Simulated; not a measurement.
## Run report: Al, single-point calculation

System: Al (1 atom in the cell).
Method: DFT, PBE, plane waves, PAW, no spin polarisation.

The structure was made by a generator, so it may or may not be a known phase. Figures and captions count atoms from 1; the log counts them from 0 in places.

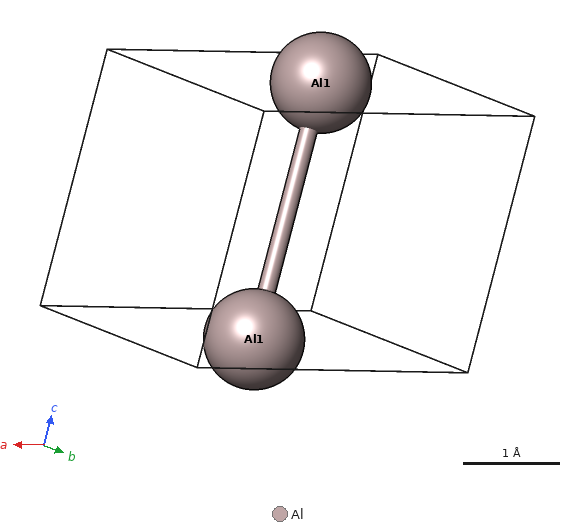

Fig. 1: The input geometry (ball-and-stick view of the cell of the calculation, seen at an oblique angle; atoms are numbered from 1 in the order of the input).

### The input
```yaml
crystal:
  lattice:
    - [1.4068995323, -2.4607096324, -0.0247642808]
    - [1.4068995323, 2.4607096324, -0.0247642808]
    - [-1.3678623348, 0.0, 2.4815082477]
  atoms:
    - { symbol: Al, position: [0.5, 0.5, 0.0] }
kpoints:
  mp_grid: { grid: [24, 24, 22] }
hamiltonian:
  xc: pbe
scf:
  occupations: { method: gaussian, width: 0.1 }
  n_extra_bands: 16
output:
  forces: true
  eigenvalues: true
  stress: true
accuracy: high
```

Command:
```bash
dft run input.yaml --threads 1 --pin off --max-ram 2560MiB --backend cpu --events-out ev --progress --plain --runs-dir out
```

### What the program printed
```
scf.n_extra_bands = 16 over 2 filled bands (N_el = 3.0): the run solves 18 bands
Engine: dft, aarch64-unknown-linux-gnu
Pseudopotentials: kind: paw
Pseudopotential: Al, paw, valence charge 3, recommended cutoff 420 eV (normal), Al.paw
Functional definition: PBE
  parameter kappa = 0.804
  parameter beta = 0.06672455060314922
  exchange = pbe_x(kappa = kappa, mu = beta*pi^2/3)
  correlation = pbe_c(beta = beta)
Crystal: 1 atoms, lattice volume = 17.015 Å³
Basis set: ecut = 420 eV, 333 PW (Γ), exchange–correlation on 48×48×48 points (8 copies of the dense FFT grid, shifted against one another)
Bands: 18, of which v1, the nominal top of the filled ones, is band 2 counted from 1 (1 counted from 0)
Symmetry: 4 space group operations
Space group: C2/m (ITA 12), of the structure as read, at distance tolerance 2.6e-5 Å
k-points: 3314 of 12672
Non-local potential: Al, projectors of the file, l = 0: 2, l = 1: 2, l = 2: 1
PAW form: soft (Blöchl's): semilocal exchange-correlation on the pseudo side does not see the compensation charge
PAW one-centre angular grid: Al, 110 points (default); XC on 64 Gauss nodes
Initial density: superposition of atomic densities (neutral atoms: chi_scale 0, normalization atom), corrected by the library's trained network
Initial wavefunctions: pseudopotential atomic-orbital guess
Functional: x = pbe(κ = 0.804, μ = 0.2195149727645171), c = pbe(β = 0.06672455060314922)
SCF iter   1: F=—  HF=-537.430310 eV  |F-HF|=—  |Δ(HF+E_count)|=         —  Δρ=1.14e-3  dr2=1.97e-4  ethr=1.77e-3  ⟨swp⟩=4.6  Hψ=300836  notcnv=0  defer=21909
preconditioner: auto → none  [metal: Δε(μ)=0.002 eV  Ē_g=29.670 eV  σ=0.100 eV  W_gap=0.01  n_scr=0 (ndim 8)  ℏωp=15.6 eV  f_vac=0.000  D(μ)=0.42/eV (n_scr^D=0)]
SCF iter   2: F=—  HF=-537.430300 eV  |F-HF|=—  |Δ(HF+E_count)|=   1.04e-5  Δρ=5.60e-4  dr2=4.65e-5  ethr=6.56e-6  ⟨swp⟩=1.0  Hψ=86185  notcnv=0  defer=22855
SCF iter   3: F=—  HF=-537.430304 eV  |F-HF|=—  |Δ(HF+E_count)|=   3.99e-6  Δρ=4.17e-5  dr2=3.35e-7  ethr=1.55e-6  ⟨swp⟩=1.0  Hψ=26660  notcnv=0  defer=22855
iter 4 did not close the SCF: its close was put off for the readings that it lacked (scf_convergence_deferred on its scf_iter line)
SCF iter   4: F=-537.430304 eV  HF=-537.430304 eV  |F-HF|=1.88e-9  |Δ(HF+E_count)|=   8.78e-8  Δρ=7.35e-6  dr2=6.51e-9  ethr=1.12e-8  ⟨swp⟩=1.1  Hψ=26860  notcnv=0  defer=22855
iter 5 did not close the SCF: its close was put off for the readings that it lacked (scf_convergence_deferred on its scf_iter line)
SCF iter   5: F=-537.430304 eV  HF=-537.430304 eV  |F-HF|=1.75e-11  |Δ(HF+E_count)|=   2.10e-9  Δρ=1.06e-6  dr2=1.50e-10  ethr=2.17e-10  ⟨swp⟩=1.1  Hψ=26944  notcnv=0  defer=22855
SCF iter   6: F=-537.430304 eV  HF=-537.430304 eV  |F-HF|=1.14e-13  |Δ(HF+E_count)|=  3.00e-11  Δρ=8.52e-8  dr2=1.10e-12  ethr=4.99e-12  ⟨swp⟩=7.8  Hψ=317819  notcnv=0
SCF 1 converged in 6 iterations: F = -537.430304 eV  dr2 = 1.10e-12
  Residual-converged pass: ⟨swp⟩=3.3  Hψ=82527  notcnv=0  max |occ|·‖R‖ = 7.1e-9 eV (tolerance 1.0e-8 eV)  dr2=1.10e-12  dr2_onsite=1.21e-13  max |Δocc| = 3.1e-12
  greatest PAW one-centre occupation: 0.457 electrons in one spin orbital (limit 2), on the Al atom at site 0 (counted from 0), in its partial waves of l = 0
```

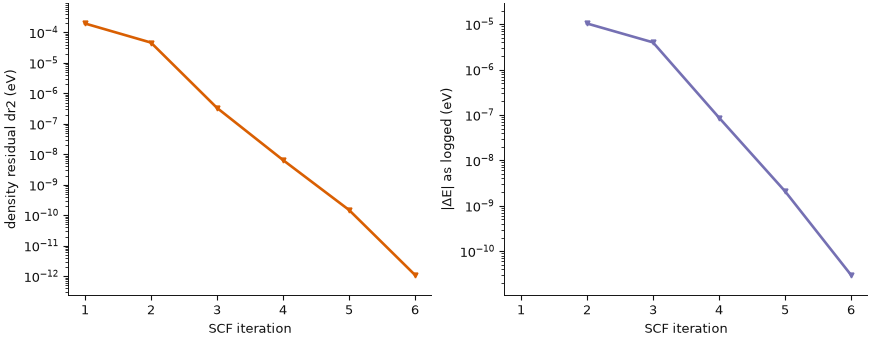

Fig. 2: Convergence of the self-consistent field: density residual dr2 and size of the energy change against the SCF iteration. The residual falls at every step.

```
SCF converged after 6 iterations
Free energy (F): -537.430304 eV
Harris-Foulkes:  -537.430304 eV  (|F-HF|=1.14e-13)
Internal energy: -537.428210 eV  (E = F + TS)
E sigma→0 (E₀):  -537.429257 eV
Entropy (-TS):   -0.002093 eV (-2.093 meV/atom)
Fermi energy:    7.574541 eV
--- Per-component energies (eV) ---
  E_band       = 9.831413
  E_kinetic    = 22.373755
  E_local      = 9.148547  (includes V_loc(G=0)·N_el)
  E_nonlocal   = 10.443000
  E_hartree    = 0.120908
  E_xc         = -39.559145
  E_vxc        = -28.720441  (∫ρ·V_xc dr)
  E_paw        = -467.326026  (= ΣΔE_a)
  E_vpaw       = -3.655262  (= ΣTr[D̂ρ^β])
  E_aug_tail   = -0.000002  (compensation charges beyond the density's cutoff)
  E_ewald      = -72.629248
  E_smearing   = -0.002093  (= −TS)
  E_closure    = 0.000000  (closes the sum)
  Σ components = -537.430304   (vs F -537.430304, Δ=0.00e0)
--- Forces (eV/Å), atoms counted from 1 ---
  atom   1  Al     0.00000000     0.00000000     0.00000000
  max |Σ_I F_I| component: 3.08e-33 eV/Å
--- Stress (GPa, compression-positive) ---
        0.000342      -0.000000       0.008299
       -0.000000      -0.019226       0.000000
        0.008299       0.000000      -0.009142
  P = ⅓ Tr σ = -0.0093 GPa (-0.093 kbar)
--- Band table (eV; the first three rows and the last of 3314) ---
  k-point 0: bands = ["-3.3019", "17.6954", "19.6281", "19.6980", "20.6782", "22.9762", "22.9969", "24.0887", "27.0631", "27.1185", "27.1296", "29.2710", "33.2611", "39.5667", "45.1135", "45.1210", "48.5986", "60.1469"]
  k-point 1: bands = ["-3.2513", "16.9433", "19.5923", "19.6652", "21.4319", "22.5597", "22.8491", "24.5834", "26.1910", "27.2721", "28.0641", "29.5199", "33.3386", "39.0407", "44.4748", "45.7635", "49.3681", "59.9758"]
  k-point 2: bands = ["-3.0998", "15.4620", "19.6144", "19.7756", "21.9085", "22.4661", "22.4856", "25.3662", "25.4672", "27.8474", "29.0591", "30.2060", "33.5252", "37.9176", "43.3139", "47.2732", "50.9191", "59.4738"]
  k-point 3313: bands = ["7.6957", "7.7112", "9.0818", "9.6647", "13.9584", "15.8882", "32.2457", "32.2972", "33.3840", "38.2701", "39.3765", "39.4467", "39.8766", "44.0579", "47.0806", "50.3311", "55.6555", "55.9091"]
```

### Key numbers

- outcome: converged
- space group (tolerance 0.01 Å): I4/mmm (139)
- electrons treated: 3
- free energy: −537.4303 eV
- Fermi energy: 7.575 eV
- gap on the k-point mesh: none (metallic)
- pressure: −0.01 GPa
- largest force (length of the vector): under 0.001 eV/Å
- hardware: 1 thread of Arm Neoverse V1, 24 GiB of memory available, shared host
- wall time: 79 s
- peak memory: 1.1 GiB

### Remarks

Settings chosen away from the usual ones: scf.n_extra_bands set to 16; accuracy set to high; basis.ecutwfc removed.
